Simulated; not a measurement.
**Geometry relaxation of SiNH6S**

System: SiNH6S, multiplicity 2.
Method: UKS PBE-D4/def2-SVP.

The input holds or restrains some coordinates. It belongs to a series of runs on one base structure; here: pulled along the bonds that form and break, towards end B.

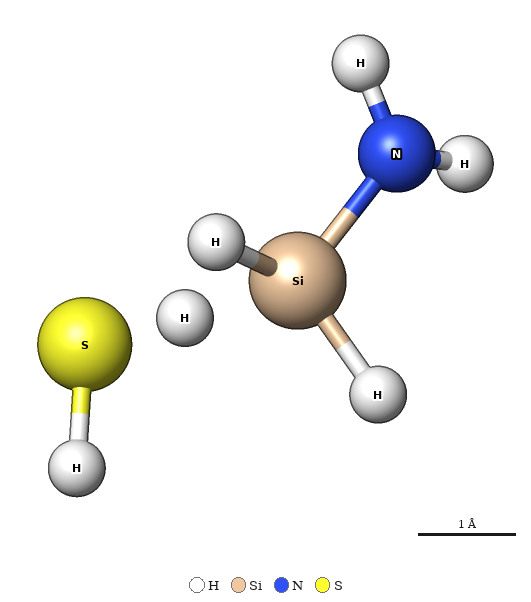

Fig. 1: The input geometry (ball-and-stick view, seen at a tilt). Bond lengths as drawn: H–N 1.01 Å, H–S 1.33 Å, H–Si 1.45 Å and N–Si 1.71 Å.

### The input
```yaml
crystal:
  periodic: [false, false, false]
  atoms:
    - { symbol: H, position_ang: [0.2249, -1.1732, -0.0872] }
    - { symbol: Si, position_ang: [-0.703, 0.4415, -0.2351] }
    - { symbol: "N", position_ang: [0.3037, 1.7824, 0.1079] }
    - { symbol: S, position_ang: [1.2326, -2.644, 0.119] }
    - { symbol: H, position_ang: [-1.7333, 0.3919, 0.7884] }
    - { symbol: H, position_ang: [-1.1101, 0.5355, -1.6267] }
    - { symbol: H, position_ang: [1.0036, 2.0623, -0.5601] }
    - { symbol: H, position_ang: [0.6392, 1.9265, 1.0462] }
    - { symbol: H, position_ang: [0.1425, -3.3228, 0.4476] }
magnetization:
  spin_polarized: true
  initial_magnetization: 1
basis:
  gaussian: { orbitals: def2-SVP }
hamiltonian:
  xc: pbe
  dispersion: d4
relax:
  f_tol: 0.15
  max_steps: 25
  restrain:
    - { distance: [0, 3], at: 1.36, k: 30.0 }
    - { distance: [1, 0], at: 2.72, k: 30.0 }
```

Command:
```bash
dft run input.yaml --threads 2 --pin off --max-ram 3072MiB --backend cpu --events-out ev --progress --plain --runs-dir out
```

### Output
```
The last accepted step is kept in [file] (removed where the run ends without a failure and the disk answers)
Engine: dft, x86_64-unknown-linux-gnu
Functional definition: PBE
  parameter kappa = 0.804
  parameter beta = 0.06672455060314922
  exchange = pbe_x(kappa = kappa, mu = beta*pi^2/3)
  correlation = pbe_c(beta = beta)
921 factors; their error is unknown
mean field evaluation 1: about -20274.2813 eV, gradient 4.2e1 eV
mean field evaluation 2: about -20237.1260 eV, gradient 8.4e1 eV
mean field evaluation 4: about -20281.2060 eV, gradient 7.5e0 eV
mean field evaluation 8: about -20281.6120 eV, gradient 1.3e-1 eV
mean field evaluation 16: about -20281.5488 eV, gradient 1.5e-4 eV
mean field -20281.54877154 eV, -745.3331700265 hartree, gradient 2.1e-5 eV, S^2 0.753067; 1 other end points of the search recorded, 0 dependent functions left out
the calculation of the forces begins
reference -20281.54880484 eV, -745.3331712504 hartree; 22, 21 occupied and 58, 59 virtual orbitals, 921 factors
relax step   1: F+E_penalty+E_count = -20281.69526171 eV  Δ(F+E_penalty+E_count) = +0.000e0 eV  max|allowed force component| = 1.456e0 eV/Å  E_restraint = 13.71922511 eV  max|allowed force component, restraints' pulls added| = 3.267e1 eV/Å  Δτ_max = 0.0000 Å  (43 SCF iters, accepted)
  distance H 0 - S 3 = 1.7948 Å
  distance Si 1 - H 0 = 1.8682 Å
these checks for a lower state are left out or cut short: starts, cluster_reference, orbital_swaps, neighbouring_geometries, increment
921 factors; their error is unknown
mean field -20281.50886353 eV, -745.3317034344 hartree, gradient 1.5e-5 eV, S^2 0.752067; 0 other end points of the search recorded, 0 dependent functions left out
the calculation of the forces begins
reference -20281.50889708 eV, -745.3317046672 hartree; 22, 21 occupied and 58, 59 virtual orbitals, 921 factors
relax step   2: F+E_penalty+E_count = -20281.65522670 eV  Δ(F+E_penalty+E_count) = +4.004e-2 eV  max|allowed force component| = 1.816e0 eV/Å  E_restraint = 4.88854188 eV  max|allowed force component, restraints' pulls added| = 1.918e1 eV/Å  Δτ_max = 0.1949 Å  (33 SCF iters, accepted)
  distance H 0 - S 3 = 1.5485 Å
  distance Si 1 - H 0 = 2.1812 Å
these checks for a lower state are left out or cut short: starts, cluster_reference, orbital_swaps, neighbouring_geometries, increment
921 factors; their error is unknown
mean field evaluation 32: about -20281.0771 eV, gradient 6.7e0 eV
mean field -20281.40676138 eV, -745.3279512495 hartree, gradient 1.3e-5 eV, S^2 0.751917; 0 other end points of the search recorded, 0 dependent functions left out
the calculation of the forces begins
reference -20281.40679585 eV, -745.3279525163 hartree; 22, 21 occupied and 58, 59 virtual orbitals, 921 factors
relax step   3: F+E_penalty+E_count = -20281.54878181 eV  Δ(F+E_penalty+E_count) = +1.064e-1 eV  max|allowed force component| = 1.921e0 eV/Å  E_restraint = 0.69567282 eV  max|allowed force component, restraints' pulls added| = 4.144e0 eV/Å  Δτ_max = 0.1948 Å  (35 SCF iters, accepted)
  distance H 0 - S 3 = 1.3449 Å
  distance Si 1 - H 0 = 2.5052 Å
these checks for a lower state are left out or cut short: starts, cluster_reference, orbital_swaps, neighbouring_geometries, increment
921 factors; their error is unknown
mean field -20281.65975084 eV, -745.3372484405 hartree, gradient 5.3e-6 eV, S^2 0.751539; 0 other end points of the search recorded, 0 dependent functions left out
the calculation of the forces begins
reference -20281.65978557 eV, -745.3372497168 hartree; 22, 21 occupied and 58, 59 virtual orbitals, 921 factors
relax step   4: F+E_penalty+E_count = -20281.79302143 eV  Δ(F+E_penalty+E_count) = -2.442e-1 eV  max|allowed force component| = 1.525e0 eV/Å  E_restraint = 0.01322255 eV  max|allowed force component, restraints' pulls added| = 7.887e-1 eV/Å  Δτ_max = 0.1946 Å  (31 SCF iters, accepted)
  distance H 0 - S 3 = 1.3670 Å
  distance Si 1 - H 0 = 2.6911 Å
these checks for a lower state are left out or cut short: starts, cluster_reference, orbital_swaps, neighbouring_geometries, increment
921 factors; their error is unknown
mean field -20281.79792989 eV, -745.3423264272 hartree, gradient 1.6e-5 eV, S^2 0.751550; 0 other end points of the search recorded, 0 dependent functions left out
the calculation of the forces begins
reference -20281.79796540 eV, -745.3423277321 hartree; 22, 21 occupied and 58, 59 virtual orbitals, 921 factors
relax step   5: F+E_penalty+E_count = -20281.92754467 eV  Δ(F+E_penalty+E_count) = -1.345e-1 eV  max|allowed force component| = 6.746e-1 eV/Å  E_restraint = 0.00702670 eV  max|allowed force component, restraints' pulls added| = 6.071e-1 eV/Å  Δτ_max = 0.1942 Å  (31 SCF iters, accepted)
  distance H 0 - S 3 = 1.3812 Å
  distance Si 1 - H 0 = 2.7243 Å
these checks for a lower state are left out or cut short: starts, cluster_reference, orbital_swaps, neighbouring_geometries, increment
921 factors; their error is unknown
mean field -20281.82221244 eV, -745.3432187944 hartree, gradient 1.8e-5 eV, S^2 0.751502; 0 other end points of the search recorded, 0 dependent functions left out
the calculation of the forces begins
reference -20281.82224785 eV, -745.3432200957 hartree; 22, 21 occupied and 58, 59 virtual orbitals, 921 factors
relax step   6: F+E_penalty+E_count = -20281.95250863 eV  Δ(F+E_penalty+E_count) = -2.496e-2 eV  max|allowed force component| = 2.360e-1 eV/Å  E_restraint = 0.00095727 eV  max|allowed force component, restraints' pulls added| = 2.054e-1 eV/Å  Δτ_max = 0.0592 Å  (30 SCF iters, accepted)
  distance H 0 - S 3 = 1.3677 Å
  distance Si 1 - H 0 = 2.7180 Å
these checks for a lower state are left out or cut short: starts, cluster_reference, orbital_swaps, neighbouring_geometries, increment
921 factors; their error is unknown
mean field evaluation 64: about -20281.8254 eV, gradient 3.6e-5 eV
mean field -20281.82536876 eV, -745.3433347868 hartree, gradient 1.6e-5 eV, S^2 0.751482; 0 other end points of the search recorded, 0 dependent functions left out
the calculation of the forces begins
reference -20281.82540423 eV, -745.3433360903 hartree; 22, 21 occupied and 58, 59 virtual orbitals, 921 factors
relax step   7: F+E_penalty+E_count = -20281.95569408 eV  Δ(F+E_penalty+E_count) = -3.185e-3 eV  max|allowed force component| = 2.422e-1 eV/Å  E_restraint = 0.00101292 eV  max|allowed force component, restraints' pulls added| = 2.225e-2 eV/Å  Δτ_max = 0.0410 Å  (30 SCF iters, accepted)
  distance H 0 - S 3 = 1.3680 Å
  distance Si 1 - H 0 = 2.7181 Å
```

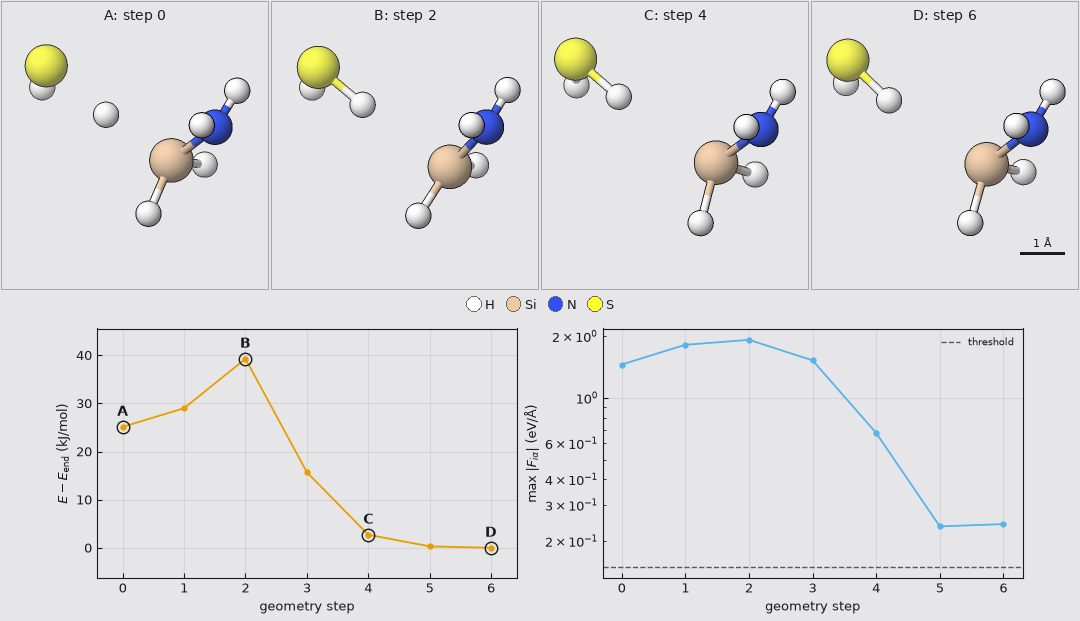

Fig. 2: Frames of the restrained relaxation (ball-and-stick view, seen at a tilt) above the curves, on which the letters mark them (the first geometry is step 0 here and step 1 in the log).

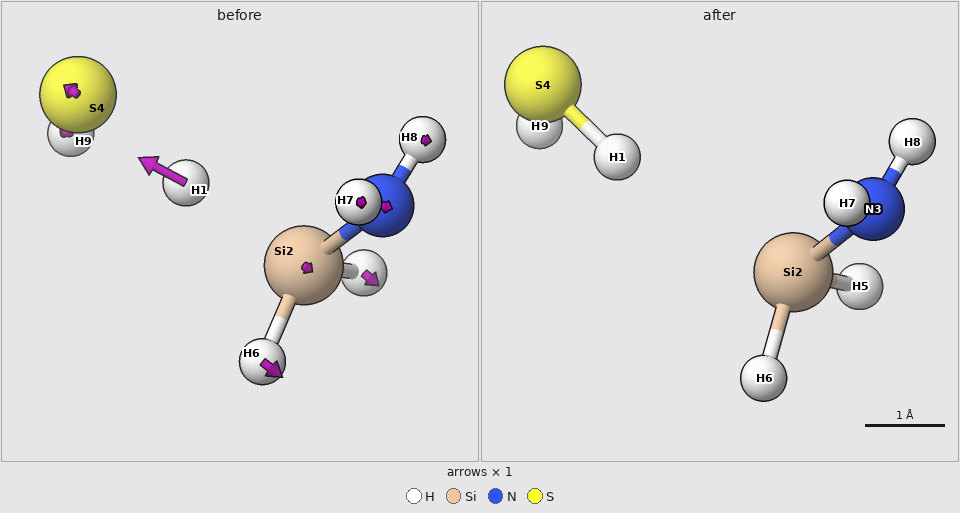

Fig. 3: Before (left) and after (right) the restrained relaxation, at one scale (ball-and-stick view, seen at a tilt). The pink arrows give the displacements, at true length. Over 6 geometry steps the energy falls by 25.1 kJ/mol. Largest force component: 1.5 eV/Å at the start, 0.24 eV/Å at the end. H1 moves most after the best rigid fit: 0.70 Å. Largest moves by element: H 0.70 Å, S 0.26 Å, Si 0.16 Å, N 0.16 Å. Among the contacts that change: H1–S4 1.795 → 1.368 Å, Si2–H5 1.453 → 1.511 Å, Si2–N3 1.711 → 1.750 Å, S4–H9 1.326 → 1.361 Å. New bonds form: H1–S4 (1.79 → 1.37 Å). Among the angles that change: H5–Si2–H6 118.6° → 110.4°. (Atoms are counted from 1 in the order of the input.)

```
921 factors; their error is unknown
mean field -20281.82536876 eV, -745.3433347868 hartree, gradient 1.6e-5 eV, S^2 0.751482; 1 other end points of the search recorded, 0 dependent functions left out
the calculation of the forces begins
reference -20281.82540423 eV, -745.3433360903 hartree; 22, 21 occupied and 58, 59 virtual orbitals, 921 factors
Total energy: -20281.95572955 eV, -745.3481254575 hartree
Atom 0 at     0.601590    -1.762620    -0.151409 Å, force    -0.155795     0.242227    -0.059068 eV/Å
Atom 1 at    -0.769468     0.581771    -0.262026 Å, force     0.037843    -0.040176    -0.019399 eV/Å
Atom 2 at     0.274333     1.937916     0.106099 Å, force     0.004566     0.010075     0.009691 eV/Å
Atom 3 at     1.309030    -2.885901     0.179036 Å, force     0.113536    -0.188980     0.059080 eV/Å
Atom 4 at    -1.892424     0.605232     0.748675 Å, force    -0.001704    -0.016224     0.018856 eV/Å
Atom 5 at    -1.308720     0.809114    -1.654881 Å, force    -0.008748    -0.004424    -0.022250 eV/Å
Atom 6 at     1.010609     2.193768    -0.558473 Å, force    -0.002061     0.000900     0.003322 eV/Å
Atom 7 at     0.609019     2.058224     1.066513 Å, force     0.008678     0.002619     0.005028 eV/Å
Atom 8 at     0.166129    -3.537404     0.526466 Å, force     0.003684    -0.006016     0.004741 eV/Å
Dipole moment:     0.001061     0.366649     0.084385 e Å
```

### Trajectory as extended XYZ (Å, eV, eV/Å), 7 frames, from step=1 to step=7
```
9
Properties=species:S:1:pos:R:3:forces:R:3 step=1 energy=-20281.69526
H     0.2249   -1.1732   -0.0872   -0.0479   0.1027  -0.0122
Si   -0.7030    0.4415   -0.2351    1.3245  -1.4556   0.2761
N     0.3037    1.7824    0.1079   -0.2706   0.2532  -0.0811
S     1.2326   -2.6440    0.1190    0.3708   1.2422  -0.3458
H    -1.7333    0.3919    0.7884   -0.7930  -0.0578   0.5232
H    -1.1101    0.5355   -1.6267   -0.4384   0.0504  -0.8298
H     1.0036    2.0623   -0.5601    0.4995   0.2276  -0.5052
H     0.6392    1.9265    1.0462    0.2167   0.1366   0.7215
H     0.1425   -3.3228    0.4476   -0.8616  -0.4993   0.2534
9
Properties=species:S:1:pos:R:3:forces:R:3 step=2 energy=-20281.65523
H     0.3246   -1.3398   -0.0702    0.4574  -0.6411   0.0839
Si   -0.7659    0.5410   -0.2454    1.0778  -1.8162   0.1947
N     0.3076    1.7981    0.1096    0.1057   0.8560   0.0690
S     1.2082   -2.5985    0.1117   -0.0968   1.2598  -0.2855
H    -1.7458    0.3937    0.7971   -1.0641   0.1016   0.6979
H    -1.1169    0.5388   -1.6400   -0.5956   0.2352  -1.1001
H     1.0089    2.0644   -0.5642    0.4517   0.2129  -0.4162
H     0.6418    1.9276    1.0524    0.2004   0.1210   0.5927
H     0.1377   -3.3253    0.4490   -0.5366  -0.3291   0.1636
9
Properties=species:S:1:pos:R:3:forces:R:3 step=3 energy=-20281.54878
H     0.4285   -1.5037   -0.0530   -0.6818   1.0264  -0.1827
Si   -0.8370    0.6487   -0.2573    0.6006  -1.9205   0.0685
N     0.3129    1.8233    0.1123    0.4136   1.1774   0.1772
S     1.2057   -2.5893    0.1082    0.9157  -0.8498   0.0936
H    -1.7736    0.4010    0.8130   -0.9708   0.2054   0.5630
H    -1.1337    0.5493   -1.6663   -0.5767   0.3120  -0.9300
H     1.0182    2.0696   -0.5698    0.3440   0.1625  -0.2464
H     0.6469    1.9310    1.0617    0.1741   0.0873   0.3712
H     0.1322   -3.3299    0.4510   -0.2187  -0.2007   0.0856
9
Properties=species:S:1:pos:R:3:forces:R:3 step=4 energy=-20281.79302
H     0.5583   -1.6261   -0.0720   -0.1825   0.4536  -0.1041
Si   -0.8437    0.6636   -0.2568    0.4493  -1.5252   0.0292
N     0.3016    1.8827    0.1129    0.1239   0.7024   0.0637
S     1.2861   -2.7637    0.1399    0.0532  -0.3310   0.0893
H    -1.8772    0.5110    0.7980   -0.3996   0.3175   0.0813
H    -1.2339    0.6620   -1.6888   -0.3222   0.3571  -0.2228
H     1.0225    2.1124   -0.5696    0.1273   0.0634  -0.0736
H     0.6502    1.9735    1.0662    0.0651   0.0381   0.1260
H     0.1362   -3.4151    0.4704    0.0856  -0.0759   0.0111
9
Properties=species:S:1:pos:R:3:forces:R:3 step=5 energy=-20281.92754
H     0.6915   -1.7554   -0.1289    0.0077  -0.0310   0.0157
Si   -0.7487    0.5546   -0.2357   -0.6746   0.2403  -0.2158
N     0.2670    1.9379    0.1073    0.0462  -0.0320   0.0270
S     1.3244   -2.9442    0.1778   -0.1725   0.0547   0.0073
H    -1.9374    0.6545    0.7344    0.3437  -0.1534  -0.1037
H    -1.3270    0.8075   -1.6395    0.2474  -0.1627   0.2692
H     0.9888    2.1938   -0.5716    0.0564   0.0305  -0.0125
H     0.6159    2.0670    1.0611    0.0327   0.0321   0.0312
H     0.1255   -3.5156    0.4950    0.1131   0.0215  -0.0184
9
Properties=species:S:1:pos:R:3:forces:R:3 step=6 energy=-20281.95251
H     0.6386   -1.7500   -0.1391   -0.1744   0.2332  -0.0508
Si   -0.7724    0.5704   -0.2531    0.2360   0.0642   0.0401
N     0.2753    1.9317    0.1073   -0.0554  -0.0413  -0.0190
S     1.3049   -2.9019    0.1766    0.1387  -0.1978   0.0555
H    -1.8972    0.6121    0.7442   -0.0846  -0.0290   0.1066
H    -1.3037    0.7907   -1.6426   -0.0385   0.0055  -0.1324
H     1.0003    2.2003   -0.5643   -0.0042  -0.0181  -0.0061
H     0.6129    2.0716    1.0640   -0.0096  -0.0225   0.0055
H     0.1414   -3.5246    0.5071   -0.0079   0.0058   0.0006
9
Properties=species:S:1:pos:R:3:forces:R:3 step=7 energy=-20281.95569
H     0.6016   -1.7626   -0.1514   -0.1558   0.2422  -0.0591
Si   -0.7695    0.5818   -0.2620    0.0378  -0.0402  -0.0194
N     0.2743    1.9379    0.1061    0.0046   0.0101   0.0097
S     1.3090   -2.8859    0.1790    0.1135  -0.1890   0.0591
H    -1.8924    0.6052    0.7487   -0.0017  -0.0162   0.0189
H    -1.3087    0.8091   -1.6549   -0.0087  -0.0044  -0.0222
H     1.0106    2.1938   -0.5585   -0.0021   0.0009   0.0033
H     0.6090    2.0582    1.0665    0.0087   0.0026   0.0050
H     0.1661   -3.5374    0.5265    0.0037  -0.0060   0.0047
```

### Summary

```json
{"quantity": "outcome", "value": "converged under the restraints of the input"}
{"quantity": "total energy", "value": "−20281.9557 eV"}
{"quantity": "mean-field energy", "value": "−20281.8254 eV"}
{"quantity": "⟨S²⟩", "value": "0.751"}
{"quantity": "largest force (length of the vector) at the end, held atoms and coordinates included", "value": "0.294 eV/Å"}
{"quantity": "hardware", "value": "2 threads of Intel Xeon (Sapphire Rapids), 16 GiB of memory available, shared host"}
{"quantity": "wall time", "value": "9.6 s (CPU time 18 s)"}
{"quantity": "peak memory", "value": "0.17 GiB"}
```
